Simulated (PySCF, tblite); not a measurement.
**isobutylene oxide (C₄H₈O): isotopologues and vibrational averages**

Aim: rotational constants, zero-point energies and shieldings of isotopologues of isobutylene oxide (C₄H₈O) (`CC1(C)CO1`).

Programs: PySCF 2.14.0 with density-fitted response routines of our own, and tblite 0.8.0. All values are computed, except where a source is named. Atoms count from 0 throughout.

## 1. The starting structure

13 atoms, charge 0, multiplicity 1; geometry from: force field or distance geometry start.

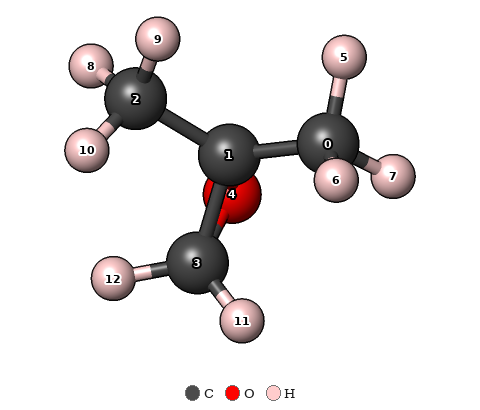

The starting geometry (carbon dark grey, oxygen red, hydrogen pink), atoms numbered.

## 2. GFN2-xTB relaxation, lowest of a short conformer search

What the job is given:

```
{"job": {"xc": "GFN2-xTB", "basis": "xTB", "kind": "relax"}, "charge": 0, "multiplicity": 1}
C     -0.715700     1.284700     0.124600
C     -0.013400     0.070600    -0.310800
C     -0.569800    -1.327500    -0.048700
C      1.510000     0.028700    -0.085500
O      0.924500     0.260900    -1.244700
H     -1.815300     1.202200    -0.258600
H     -0.697100     1.494100     1.201400
H     -0.303100     2.238600    -0.327300
H     -0.486500    -1.992500    -0.930100
H     -1.653700    -1.258600     0.356700
H     -0.012500    -1.789100     0.748600
H      1.856800     0.785600     0.614300
H      1.958300    -0.995900     0.089300
```

The run is started by

```
OMP_NUM_THREADS=1 python ens_run.py task.json out
```

One launch serves the whole session.

Output:

```text
step      E/eV     max force
  0    -453.05899    4.676
  1    -453.58537    1.784
  2    -453.67987    0.816
  3    -453.72632    0.726
  4    -453.80703    0.633
  5    -453.83645    0.558
  6    -453.89070    0.522
  7    -453.91658    0.443
  8    -453.94000    0.354
  9    -453.95592    0.337
 10    -453.97135    0.270
 11    -453.98434    0.274
 12    -453.99263    0.207
 13    -453.99677    0.170
 14    -453.99968    0.157
 15    -454.00224    0.140
 16    -454.00399    0.122
 17    -454.00492    0.082
 18    -454.00549    0.063
 19    -454.00606    0.088
 20    -454.00674    0.124
 21    -454.00760    0.123
 22    -454.00868    0.087
 23    -454.00992    0.090
 24    -454.01100    0.090
 25    -454.01175    0.070
 26    -454.01229    0.061
 27    -454.01278    0.062
 28    -454.01334    0.066
 29    -454.01396    0.074
 30    -454.01467    0.073
 31    -454.01554    0.067
 32    -454.01668    0.083
 33    -454.01816    0.108
 34    -454.01988    0.126
 35    -454.02185    0.124
 36    -454.02426    0.169
 37    -454.02707    0.190
 38    -454.02994    0.156
 39    -454.03196    0.108
 40    -454.03206    0.268
 41    -454.03446    0.075
 42    -454.03519    0.058
 43    -454.03691    0.075
 44    -454.03767    0.066
 45    -454.03871    0.054
 46    -454.03915    0.060
 47    -454.03947    0.082
 48    -454.03985    0.056
 49    -454.04055    0.062
 50    -454.04131    0.060
 51    -454.04174    0.068
 52    -454.04235    0.090
 53    -454.04322    0.124
 54    -454.04460    0.140
 55    -454.04647    0.128
 56    -454.04903    0.180
 57    -454.03827    0.483
 58    -454.05329    0.155
 59    -454.05575    0.149
 60    -454.04818    0.541
 61    -454.06260    0.109
 62    -454.06538    0.088
 63    -454.06539    0.295
 64    -454.06832    0.089
 65    -454.06917    0.103
 66    -454.07071    0.162
 67    -454.07205    0.116
 68    -454.07457    0.079
 69    -454.07588    0.073
 70    -454.07722    0.106
 71    -454.07795    0.082
 72    -454.07908    0.079
 73    -454.08006    0.077
 74    -454.08097    0.099
 75    -454.08160    0.064
 76    -454.08205    0.048
 77    -454.08225    0.032
 78    -454.08238    0.022
 79    -454.08248    0.025
 80    -454.08256    0.022
 81    -454.08264    0.020
 82    -454.08269    0.019
 83    -454.08274    0.016
 84    -454.08277    0.016
 85    -454.08280    0.012
 86    -454.08281    0.009
 87    -454.08281    0.004
 88    -454.08282    0.004
```

Relaxing gained 1.024 eV and moved the atoms by 0.46 Å on average (rms).

## 3. Tight optimisation and Hessian

What the job is given:

```
{"job": {"xc": "PBE0", "basis": "pcSseg-1", "grid": 2, "temperatures": [100, 500], "kind": "geom"}, "charge": 0, "multiplicity": 1}
C     -0.711654     1.231589     0.288123
C      0.062427     0.022393    -0.189560
C     -0.645076    -1.301711     0.000725
C      1.528820     0.062229    -0.192037
O      0.790945     0.177572    -1.378934
H     -1.678780     1.274378    -0.208270
H     -0.870864     1.169631     1.362589
H     -0.166329     2.143748     0.060006
H     -0.060172    -2.108691    -0.433035
H     -1.616892    -1.278611    -0.487763
H     -0.790010    -1.495530     1.061513
H      2.045240     0.960947     0.126701
H      2.094792    -0.856000    -0.080968
```

Output:

```text
step   0  E = -6316.5608066 eV  max force = 0.93997
step   1  E = -6316.5909364 eV  max force = 0.19403
step   2  E = -6316.5910392 eV  max force = 0.09614
step   3  E = -6316.5942513 eV  max force = 0.06517
step   4  E = -6316.5945705 eV  max force = 0.04908
step   5  E = -6316.5948872 eV  max force = 0.00724
step   6  E = -6316.5948939 eV  max force = 0.00406
step   7  E = -6316.5948948 eV  max force = 0.00609
step   8  E = -6316.5948975 eV  max force = 0.00067
step   9  E = -6316.5948975 eV  max force = 0.00067
step  10  E = -6316.5948975 eV  max force = 0.00025
harmonic wavenumbers (cm-1): 185.1 222.2 361.0 368.1 417.9 420.6 731.2 854.4 909.7 952.9 960.3 1014.6 1083.7 1134.8 1151.7 1172.2 1293.2 1392.3 1411.5 1425.9 1463.6 1474.0 1483.7 1495.7 1545.4 3046.6 3050.9 3091.1 3124.8 3128.3 3150.2 3151.7 3178.3
```

It took 10 min on 1 thread of Intel Xeon 6975P-C, shared host; peak memory 0.61 GiB.

## 4. Displacements along the modes, parent

What the job is given:

```
{"job": {"xc": "PBE0", "basis": "pcSseg-1", "grid": 2, "temperatures": [100, 500], "kind": "vib", "mass_numbers": [12, 12, 12, 12, 16, 1, 1, 1, 1, 1, 1, 1, 1]}, "charge": 0, "multiplicity": 1}
C     -0.702156     1.232476     0.303109
C      0.063345     0.018075    -0.147094
C     -0.635345    -1.304581     0.013456
C      1.525882     0.063923    -0.212377
O      0.743051     0.177966    -1.389858
H     -1.652322     1.303092    -0.240022
H     -0.926796     1.181587     1.375148
H     -0.130459     2.144239     0.107005
H     -0.018501    -2.117623    -0.380331
H     -1.584297    -1.300461    -0.536446
H     -0.855096    -1.508534     1.068173
H      2.053607     0.971445     0.088822
H      2.101535    -0.859661    -0.120497
```

Output:

```text
mode    cm-1    km/mol   phi_rrr   E(+)/cm-1  E(-)/cm-1
  1    185.05     0.11       3.2      51.96      51.98
  2    222.18     0.39       2.2      52.31      52.33
  3    361.04     0.53     -24.8      64.37      66.21
  4    368.09     3.87       1.6      66.73      66.62
  5    417.93     7.00      14.0      76.10      75.13
  6    420.56     6.24       1.2      75.99      75.85
  7    731.23     3.37      61.8     133.86     129.44
  8    854.40    32.90     119.8     158.32     149.62
  9    909.68     0.02       1.1     164.74     164.30
 10    952.88     0.85      -3.9     171.67     172.37
 11    960.31    10.92     138.6     178.05     168.04
 12   1014.58     0.09      -2.3     183.06     182.85
 13   1083.68     7.17      60.2     197.44     193.10
 14   1134.77     2.19      -1.7     205.01     205.36
 15   1151.69    23.79      30.1     208.58     206.35
 16   1172.21     6.87      27.6     212.38     210.24
 17   1293.23     8.83      -0.4     232.84     232.81
 18   1392.30     3.43     -48.2     248.96     252.47
 19   1411.48    32.47       4.9     254.40     254.01
 20   1425.90    24.67       7.0     256.94     256.46
 21   1463.61     0.17       2.5     263.65     263.28
 22   1473.99     2.67       2.4     265.41     265.31
 23   1483.68    15.95     -36.1     265.78     268.38
 24   1495.66     5.11       5.4     269.45     269.10
 25   1545.35     9.24     134.5     283.21     273.55
 26   3046.63    14.06     -54.7     547.33     551.24
 27   3050.89    20.46     755.1     577.18     522.84
 28   3091.08    21.08   -1335.6     511.02     607.05
 29   3124.80     0.08       8.0     564.14     563.74
 30   3128.33    29.13     -68.4     562.06     567.02
 31   3150.20     6.97     338.4     581.25     556.78
 32   3151.72    15.26    -861.0     538.31     600.20
 33   3178.30    24.05      -4.3     574.85     575.31
```

It took 11 min on 1 thread of Intel Xeon 6975P-C, shared host; peak memory 0.6 GiB.

## 5. Displacements along the modes, 2H at atom 11

The job, as its differences from that of step 4:

```diff
@@ -1,2 +1,2 @@
-{"job": {"xc": "PBE0", "basis": "pcSseg-1", "grid": 2, "temperatures": [100, 500], "kind": "vib", "mass_numbers": [12, 12, 12, 12, 16, 1, 1, 1, 1, 1, 1, 1, 1]}, "charge": 0, "multiplicity": 1}
+{"job": {"xc": "PBE0", "basis": "pcSseg-1", "grid": 2, "temperatures": [100, 500], "kind": "vib", "mass_numbers": [12, 12, 12, 12, 16, 1, 1, 1, 1, 1, 1, 2, 1]}, "charge": 0, "multiplicity": 1}
 C     -0.702156     1.232476     0.303109
```

Output:

```text
mode    cm-1    km/mol   phi_rrr   E(+)/cm-1  E(-)/cm-1
  1    184.96     0.11       3.2      51.82      51.83
  2    221.64     0.40       2.3      52.27      52.28
  3    347.48     2.33     -11.6      62.51      63.42
  4    360.29     0.49     -23.0      64.28      66.00
  5    403.51     7.06      17.6      73.53      72.33
  6    418.29     7.01      15.3      76.15      75.02
  7    712.90     3.85      51.5     130.16     126.61
  8    768.32     4.68      15.2     139.25     137.95
  9    862.41    25.46     -65.0     153.13     157.72
 10    903.77     3.19     -72.3     160.54     165.52
 11    951.00     1.71      13.5     171.96     171.32
 12    964.68     8.52    -119.6     169.45     178.24
 13   1016.19     0.78      -0.8     183.40     183.09
 14   1071.55     4.83     -49.6     191.45     195.01
 15   1119.68     4.88      77.9     204.93     199.18
 16   1160.81    27.10     -33.6     207.81     210.19
 17   1284.12    10.51     -10.1     230.91     231.48
 18   1336.49     3.82     -12.0     240.65     241.69
 19   1406.75     2.51      83.2     256.36     250.41
 20   1410.51    30.37     -63.5     251.77     256.37
 21   1453.04    27.20      41.4     263.10     260.15
 22   1463.63     0.34       7.1     263.62     263.31
 23   1473.85     2.87      -5.6     265.10     265.58
 24   1487.80    20.01     -37.2     266.52     269.16
 25   1518.63     5.44      87.0     276.54     270.30
 26   2305.44    13.33    1223.1     461.97     374.03
 27   3046.63    14.10     -57.3     547.24     551.34
 28   3050.92    19.75     756.1     577.22     522.81
 29   3124.79     0.05      -9.5     563.69     564.19
 30   3128.32    28.08      69.7     567.06     562.01
 31   3137.59    21.08    1942.7     640.00     500.69
 32   3150.38    10.48     352.0     581.75     556.33
 33   3151.72    15.22    -862.9     538.25     600.28
```

Wall time 11 min (1 thread of Intel Xeon 6975P-C, shared host); peak memory 0.61 GiB.

## 6. Vibrational averages by isotopologue

What the job is given:

```
{"job": {"xc": "PBE0", "basis": "pcSseg-1", "grid": 2, "temperatures": [100, 500], "kind": "iso"}, "charge": 0, "multiplicity": 1}
C     -0.702156     1.232476     0.303109
C      0.063345     0.018075    -0.147094
C     -0.635345    -1.304581     0.013456
C      1.525882     0.063923    -0.212377
O      0.743051     0.177966    -1.389858
H     -1.652322     1.303092    -0.240022
H     -0.926796     1.181587     1.375148
H     -0.130459     2.144239     0.107005
H     -0.018501    -2.117623    -0.380331
H     -1.584297    -1.300461    -0.536446
H     -0.855096    -1.508534     1.068173
H      2.053607     0.971445     0.088822
H      2.101535    -0.859661    -0.120497
```

Output:

```text
parent
  Be/MHz 6557.575 5595.33 3952.741
  B0/MHz 6498.901 5550.491 3916.351
  ZPE/cm-1 24923.7
  <sigma>(0 K)/ppm 156.381 130.377 156.367 126.171 269.738 29.186 29.365 30.007 30.008 29.189 29.363 28.463 28.461
2H at atom 11
  Be/MHz 6406.446 5373.801 3851.693
  B0/MHz 6349.368 5331.614 3816.674
  ZPE/cm-1 24199.0
  <sigma>(0 K)/ppm 156.416 130.476 156.386 126.579 270.302 29.188 29.368 30.011 30.009 29.191 29.365 28.596 28.477
```

Rotational constants (MHz) at equilibrium and in the ground state:

```tsv
isotopologue	Be	B0	zero-point change (cm⁻¹)
parent	6557.6, 5595.3, 3952.7	6498.9, 5550.5, 3916.4	0.0
2H at atom 11	6406.4, 5373.8, 3851.7	6349.4, 5331.6, 3816.7	-724.7
```

Shieldings of the first species (ppm): at equilibrium, the vibrational parts at 0 K, and the averages:

```tsv
atom	equilibrium	anharmonic	harmonic	0 K	100 K	500 K
C0	160.80	0.62	-5.04	156.38	156.37	155.93
C1	134.35	-1.50	-2.47	130.38	130.37	130.17
C2	160.80	0.58	-5.01	156.37	156.36	155.88
C3	131.11	-1.01	-3.94	126.17	126.14	125.18
O4	287.66	-2.71	-15.21	269.74	269.49	262.63
H5	29.84	0.08	-0.74	29.19	29.18	29.13
H6	30.04	0.10	-0.77	29.37	29.36	29.30
H7	30.70	0.08	-0.78	30.01	30.00	29.90
H8	30.70	0.08	-0.77	30.01	30.00	29.90
H9	29.84	0.08	-0.73	29.19	29.19	29.14
H10	30.04	0.10	-0.77	29.36	29.36	29.30
H11	29.11	-0.16	-0.49	28.46	28.46	28.41
H12	29.11	-0.16	-0.49	28.46	28.46	28.41
```

Isotope effects on the shieldings at 0 K (ppb; positive means more shielded):

```tsv
atom	2H at atom 11
C0	35
C1	98
C2	18
C3	408
O4	564
H5	1
H6	3
H7	4
H8	0
H9	2
H10	1
H11	133
H12	16
```

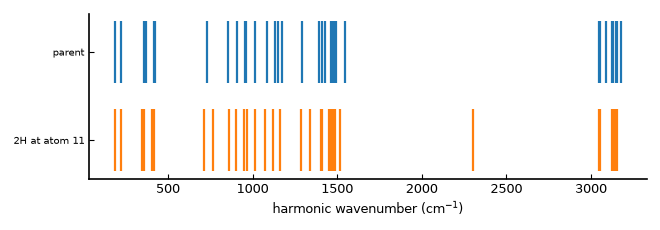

Harmonic wavenumbers of each isotopologue.

## 7. What came out

| quantity | value |
| --- | --- |
| point group | Cs |
| B0 of the first species | 6498.9, 5550.5, 3916.4 MHz |
| zero-point energy | 24924 cm⁻¹ |
| zero-point change of σ(O4) | -17.92 ppm |

**Reading.** Zero-point motion changes the shielding of O4 most, by -17.92 ppm. The largest secondary isotope effect is 564 ppb on O4, 2 bonds from the change (2H at atom 11). The job flags a low mode; perturbation theory is less sure for low modes. Internal rotors are held in one well.
